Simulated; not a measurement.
Run report: Al₁₈HCl, geometry relaxation (part 2 of 2)

The same run, continued: Al₁₈HCl (slab, 20 atoms in the cell); DFT PBE-D3(BJ), scalar-relativistic, plane waves, PAW, no spin polarisation; cutoff 420 eV, 3×2×1 k-mesh, Gaussian smearing of 0.15 eV. The input holds or restrains some coordinates. It belongs to a series of runs on one base structure; here: end point A relaxed.

Geometry of the input (Å; fractional positions):
```
5.7276  0.0000  0.0000
4.2957  7.4403  0.0000
0.0000  0.0000  15.6765
Al 0.1667  0.1111  0.0638
Al 0.6667  0.1111  0.0638
Al 0.1667  0.4444  0.0638
Al 0.6667  0.4444  0.0638
Al 0.1667  0.7778  0.0638
Al 0.6667  0.7778  0.0638
Al -0.1667  0.2222  0.2129
Al 0.3333  0.2222  0.2129
Al -0.1667  0.5556  0.2129
Al 0.3333  0.5556  0.2129
Al -0.1667  0.8889  0.2129
Al 0.3333  0.8889  0.2129
Al 0.0000  0.0000  0.3621
Al 0.5000  0.0000  0.3621
Al 0.0000  0.3333  0.3621
Al 0.5000  0.3333  0.3621
Al 0.0000  0.6667  0.3621
Al 0.5000  0.6667  0.3621
Cl 0.2642  0.1762  0.5452
H  0.1322  0.3373  0.5739
```

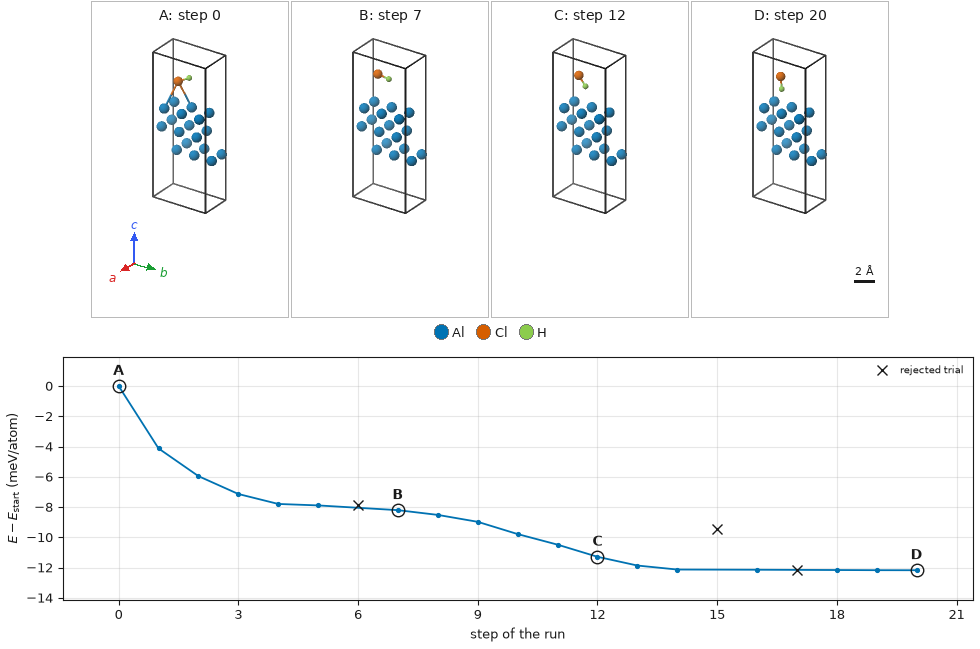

**Figure 1.** Frames of the restrained relaxation (ball-and-stick view of the cell of the calculation, with the vacuum cut short (origin shifted), seen slightly off an axis) above the curves, on which the letters mark them (the first geometry is step 0 here and step 1 in the log).

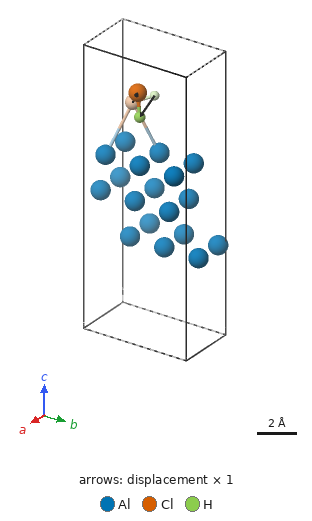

**Figure 2.** Start (faint) and end (solid) with the displacements as black arrows, at true length (ball-and-stick view of the cell of the calculation, with the vacuum cut short (origin shifted), seen slightly off an axis). After 20 geometry steps the energy has fallen by 12.2 meV per atom. The largest force component goes from 0.35 to 0.0063 eV/Å. The line search rejected the trial steps at points 6, 15, 17 (counted from 0) and went back. H20 moves most: 1.38 Å. By element the largest moves are H 1.38 Å, Cl 1.03 Å, Al 0.04 Å. The cell stays as it was. Among the contacts that change: Al14–Cl19 3.211 → 3.968 Å, Al15–Cl19 3.210 → 3.878 Å, Cl19–H20 1.282 → 1.317 Å. (Atoms are counted from 1 in the order of the input.)

```
Free energy (F): -10771.687812 eV
Harris-Foulkes:  -10771.687812 eV  (|F-HF|=4.69e-8)
Internal energy: -10771.491782 eV  (E = F + TS)
E sigma→0 (E₀):  -10771.589797 eV
Entropy (-TS):   -0.196030 eV (-9.802 meV/atom)
Fermi energy:    1.305896 eV
--- Per-component energies (eV) ---
  E_band       = -184.466226
[...]
  E_kinetic    = 558.716061
  E_local      = -4287.770147  (includes V_loc(G=0)·N_el)
  E_nonlocal   = 219.146057
  E_hartree    = 2011.716061
  E_xc         = -816.849163
  E_vxc        = -635.253132  (∫ρ·V_xc dr)
  E_paw        = -9070.968760  (= ΣΔE_a)
  E_vpaw       = -62.737795  (= ΣTr[D̂ρ^β])
  E_aug_tail   = -0.001040  (compensation charges beyond the density's cutoff)
  E_ewald      = 618.786127
  E_disp       = -4.266977  (pairwise vdW)
  E_smearing   = -0.196030  (= −TS)
  E_closure    = -0.000000  (closes the sum)
  Σ components = -10771.687812   (vs F -10771.687812, Δ=0.00e0)
--- Forces (eV/Å), atoms counted from 1 ---
  atom   1  Al     0.00450739    -0.01312346    -0.00290831
  atom   2  Al    -0.00402559     0.00896966    -0.00270643
  atom   3  Al     0.00914695    -0.00946952     0.00370089
  atom   4  Al    -0.00907801     0.00412355     0.00296712
  atom   5  Al     0.01902436     0.00167457    -0.00758187
  atom   6  Al    -0.01880662     0.00683060     0.00565380
  atom   7  Al     0.00017156     0.00032453     0.00063551
  atom   8  Al     0.00013624     0.00030491    -0.00057018
  atom   9  Al     0.00039515    -0.00009070     0.00170536
  atom  10  Al    -0.00077211    -0.00015949     0.00064371
  atom  11  Al    -0.00015897     0.00189034     0.00010181
  atom  12  Al    -0.00007014     0.00056312     0.00001541
  atom  13  Al    -0.00075968    -0.00111929     0.00028177
  atom  14  Al     0.00063008    -0.00117406    -0.00019134
  atom  15  Al    -0.00179476     0.00146671    -0.00044617
  atom  16  Al     0.00164621     0.00168481    -0.00081309
  atom  17  Al    -0.00058792    -0.00098772    -0.00026515
  atom  18  Al     0.00003580    -0.00085484    -0.00025920
  atom  19  Cl     0.00061640     0.00057535    -0.00604629
  atom  20  H     -0.00025967    -0.00143121     0.00627403
  max |Σ_I F_I| component: 1.91e-4 eV/Å
--- Relaxed structure (21 steps of the walk, 18 accepted, 0 SCFs on fresh bases) ---
  F+E_penalty+E_count = -10771.68781230 eV   max|allowed force component| = 6.274e-3 eV/Å
  atoms:
    - { symbol: Al, position: [0.16666669999999995, 0.11111110000000002, 0.0637896] }
    - { symbol: Al, position: [0.6666667, 0.11111110000000002, 0.0637896] }
    - { symbol: Al, position: [0.16666669999999995, 0.4444444000000001, 0.0637896] }
    - { symbol: Al, position: [0.6666667, 0.4444444000000001, 0.0637896] }
    - { symbol: Al, position: [0.16666669999999983, 0.7777778000000001, 0.0637896] }
    - { symbol: Al, position: [0.6666666999999998, 0.7777778000000001, 0.0637896] }
    - { symbol: Al, position: [-0.1660827900664511, 0.22166305953831386, 0.21365288821499784] }
    - { symbol: Al, position: [0.33345714652663216, 0.22184170300653686, 0.21383150065423756] }
    - { symbol: Al, position: [-0.16685160760924067, 0.5557680981809637, 0.21394442573760322] }
    - { symbol: Al, position: [0.3333535143746855, 0.5556819859699667, 0.21400563598518074] }
    - { symbol: Al, position: [-0.16607412342820527, 0.8883150699692456, 0.2141797796250497] }
    - { symbol: Al, position: [0.333494620341261, 0.8885840988910472, 0.21411264337419458] }
    - { symbol: Al, position: [-7.708245904072472e-5, 0.0006540546198832731, 0.3645015855274729] }
    - { symbol: Al, position: [0.49970764919079685, 0.00023520124351217306, 0.36424263005826313] }
    - { symbol: Al, position: [-0.0010102421434821929, 0.33369569702671403, 0.3634358764127517] }
    - { symbol: Al, position: [0.5005873778381636, 0.3337326986599208, 0.3634711797375389] }
    - { symbol: Al, position: [-0.00033324459360228875, 0.6675331795869667, 0.36471531044941063] }
    - { symbol: Al, position: [0.49959636430446985, 0.667156112718283, 0.36459482147910804] }
    - { symbol: Cl, position: [0.314032241403742, 0.24251107147503406, 0.5897035826447549] }
    - { symbol: H, position: [0.30657679436147145, 0.25947353385125554, 0.5061283019440526] }
```

## Trajectory as extended XYZ (Å, eV, eV/Å), 5 of the 21 frames kept, from step=1 to step=21
```
20
Lattice="5.7276 0.0000 0.0000 4.2957 7.4403 0.0000 0.0000 0.0000 15.6765" Properties=species:S:1:pos:R:3:forces:R:3 step=1 energy=-10771.44428
Al    1.4319    0.8267    1.0000   -0.0122  -0.0059  -0.0234
Al    4.2957    0.8267    1.0000    0.0130   0.0018  -0.0193
Al    2.8638    3.3068    1.0000    0.0064   0.0037  -0.0115
Al    5.7276    3.3068    1.0000   -0.0068  -0.0154  -0.0177
Al    4.2957    5.7869    1.0000   -0.0141   0.0092  -0.0074
Al    7.1595    5.7869    1.0000    0.0125   0.0015  -0.0169
Al    0.0000    1.6534    3.3383   -0.0080   0.0109  -0.0536
Al    2.8638    1.6534    3.3383   -0.0046  -0.0062  -0.0136
Al    1.4319    4.1335    3.3383    0.0025  -0.0387   0.0048
Al    4.2957    4.1335    3.3383   -0.0050  -0.0412   0.0076
Al    2.8638    6.6136    3.3383   -0.0196   0.0410   0.0033
Al    5.7276    6.6136    3.3383    0.0177   0.0182  -0.0081
Al    0.0000    0.0000    5.6765    0.0040   0.0029  -0.0241
Al    2.8638    0.0000    5.6765    0.0293  -0.0868  -0.2201
Al    1.4319    2.4801    5.6765   -0.0427   0.0429  -0.1447
Al    4.2957    2.4801    5.6765    0.0413   0.0201  -0.0469
Al    2.8638    4.9602    5.6765    0.0050  -0.0193   0.0293
Al    5.7276    4.9602    5.6765    0.0000  -0.0030   0.0349
Cl    2.2705    1.3112    8.5465   -0.0247  -0.2802   0.3495
H     2.2059    2.5095    8.9965    0.0057   0.3446   0.1806
20
Lattice="5.7276 0.0000 0.0000 4.2957 7.4403 0.0000 0.0000 0.0000 15.6765" Properties=species:S:1:pos:R:3:forces:R:3 step=6 energy=-10771.60214
Al    1.4319    0.8267    1.0000   -0.0028  -0.0042  -0.0213
Al    4.2957    0.8267    1.0000    0.0011  -0.0022  -0.0206
Al    2.8638    3.3068    1.0000    0.0001  -0.0018   0.0021
Al    5.7276    3.3068    1.0000   -0.0030  -0.0045  -0.0041
Al    4.2957    5.7869    1.0000   -0.0024   0.0060   0.0060
Al    7.1595    5.7869    1.0000   -0.0005   0.0050   0.0016
Al   -0.0038    1.6521    3.3377   -0.0001  -0.0016   0.0013
Al    2.8613    1.6516    3.3415    0.0012   0.0008  -0.0043
Al    1.4306    4.1335    3.3493   -0.0027   0.0049  -0.0001
Al    4.2923    4.1324    3.3511    0.0026   0.0045  -0.0013
Al    2.8610    6.6157    3.3484    0.0024  -0.0030   0.0009
Al    5.7266    6.6146    3.3466   -0.0026  -0.0041  -0.0031
Al   -0.0014    0.0040    5.6928   -0.0008   0.0006   0.0081
Al    2.8601    0.0028    5.6914    0.0002   0.0073   0.0193
Al    1.4238    2.4771    5.6758    0.0062  -0.0022   0.0300
Al    4.2931    2.4779    5.6898   -0.0054  -0.0025   0.0156
Al    2.8609    4.9604    5.6999    0.0006  -0.0005   0.0026
Al    5.7248    4.9614    5.6984   -0.0013   0.0002   0.0000
Cl    2.3363    1.2964    9.3250    0.0005   0.0732   0.0025
H     2.3586    2.5531    9.0189    0.0066  -0.0757  -0.0351
20
Lattice="5.7276 0.0000 0.0000 4.2957 7.4403 0.0000 0.0000 0.0000 15.6765" Properties=species:S:1:pos:R:3:forces:R:3 step=11 energy=-10771.64002
Al    1.4319    0.8267    1.0000   -0.0030  -0.0027  -0.0048
Al    4.2957    0.8267    1.0000   -0.0007   0.0006  -0.0053
Al    2.8638    3.3068    1.0000   -0.0010  -0.0018   0.0223
Al    5.7276    3.3068    1.0000   -0.0036  -0.0027   0.0144
Al    4.2957    5.7869    1.0000   -0.0006   0.0052   0.0140
Al    7.1595    5.7869    1.0000   -0.0061   0.0071   0.0131
Al   -0.0068    1.6520    3.3464   -0.0006   0.0010  -0.0099
Al    2.8590    1.6538    3.3507    0.0013  -0.0010  -0.0072
Al    1.4279    4.1373    3.3580   -0.0010   0.0029  -0.0078
Al    4.2901    4.1350    3.3603   -0.0005   0.0009  -0.0054
Al    2.8590    6.6175    3.3563   -0.0004  -0.0024  -0.0022
Al    5.7241    6.6163    3.3538    0.0007  -0.0022  -0.0054
Al   -0.0054    0.0077    5.7107   -0.0021  -0.0009  -0.0013
Al    2.8560    0.0060    5.7114    0.0004   0.0028   0.0123
Al    1.4143    2.4827    5.6843    0.0048  -0.0021   0.0315
Al    4.2875    2.4815    5.7075   -0.0006  -0.0002   0.0025
Al    2.8561    4.9665    5.7152    0.0019   0.0020   0.0040
Al    5.7195    4.9661    5.7115   -0.0028  -0.0012  -0.0012
Cl    2.4228    1.3766    9.3233    0.0140   0.1601  -0.0975
H     2.4922    2.3996    8.5173   -0.0005  -0.1635   0.0333
20
Lattice="5.7276 0.0000 0.0000 4.2957 7.4403 0.0000 0.0000 0.0000 15.6765" Properties=species:S:1:pos:R:3:forces:R:3 step=16 energy=-10771.63325 accepted=F
Al    1.4319    0.8267    1.0000    0.0107  -0.0199  -0.0097
Al    4.2957    0.8267    1.0000   -0.0123   0.0109  -0.0108
Al    2.8638    3.3068    1.0000    0.0130  -0.0123  -0.0040
Al    5.7276    3.3068    1.0000   -0.0165   0.0093  -0.0008
Al    4.2957    5.7869    1.0000    0.0243  -0.0006  -0.0092
Al    7.1595    5.7869    1.0000   -0.0278   0.0110   0.0047
Al   -0.0013    1.6485    3.3475   -0.0038   0.0029   0.0089
Al    2.8590    1.6499    3.3484    0.0036   0.0044   0.0097
Al    1.4293    4.1355    3.3551   -0.0074   0.0047  -0.0175
Al    4.2926    4.1345    3.3536    0.0087   0.0051  -0.0132
Al    2.8620    6.6105    3.3571    0.0118  -0.0037   0.0036
Al    5.7254    6.6107    3.3555   -0.0125  -0.0009   0.0006
Al   -0.0030    0.0043    5.7149    0.0036   0.0021  -0.0086
Al    2.8588    0.0001    5.7075   -0.0039   0.0215   0.0223
Al    1.4172    2.4859    5.6921    0.0251  -0.0125   0.0386
Al    4.2939    2.4844    5.6917   -0.0189  -0.0065   0.0466
Al    2.8608    4.9687    5.7150    0.0003  -0.0156   0.0083
Al    5.7221    4.9636    5.7156   -0.0007   0.0023   0.0039
Cl    2.7674    1.9032    9.2420    0.0548  -0.0957  -1.3623
H     2.8213    1.8134    7.8542   -0.0520   0.0937   1.2891
20
Lattice="5.7276 0.0000 0.0000 4.2957 7.4403 0.0000 0.0000 0.0000 15.6765" Properties=species:S:1:pos:R:3:forces:R:3 step=21 energy=-10771.68781
Al    1.4319    0.8267    1.0000    0.0045  -0.0131  -0.0029
Al    4.2957    0.8267    1.0000   -0.0040   0.0090  -0.0027
Al    2.8638    3.3068    1.0000    0.0091  -0.0095   0.0037
Al    5.7276    3.3068    1.0000   -0.0091   0.0041   0.0030
Al    4.2957    5.7869    1.0000    0.0190   0.0017  -0.0076
Al    7.1595    5.7869    1.0000   -0.0188   0.0068   0.0057
Al    0.0009    1.6492    3.3493    0.0002   0.0003   0.0006
Al    2.8629    1.6506    3.3521    0.0001   0.0003  -0.0006
Al    1.4317    4.1351    3.3539    0.0004  -0.0001   0.0017
Al    4.2963    4.1345    3.3549   -0.0008  -0.0002   0.0006
Al    2.8647    6.6094    3.3576   -0.0002   0.0019   0.0001
Al    5.7272    6.6114    3.3565   -0.0001   0.0006   0.0000
Al    0.0024    0.0049    5.7141   -0.0008  -0.0011   0.0003
Al    2.8631    0.0018    5.7101    0.0006  -0.0012  -0.0002
Al    1.4277    2.4828    5.6974   -0.0018   0.0015  -0.0004
Al    4.3008    2.4831    5.6980    0.0016   0.0017  -0.0008
Al    2.8656    4.9667    5.7175   -0.0006  -0.0010  -0.0003
Al    5.7274    4.9639    5.7156    0.0000  -0.0009  -0.0003
Cl    2.8404    1.8044    9.2445    0.0006   0.0006  -0.0060
H     2.8706    1.9306    7.9343   -0.0003  -0.0014   0.0063
```

Run time: the PBE-D3(BJ) relaxation behind this (20 atoms in its input) took 2.8 min of wall time on one thread of Arm Neoverse V2, with a peak memory of 0.67 GiB. Launch command: `dft run input.yaml --threads 1 --pin off --max-ram 3072MiB --backend cpu --events-out ev --progress --plain --runs-dir out`. The host was shared with other jobs. The program was a development build.
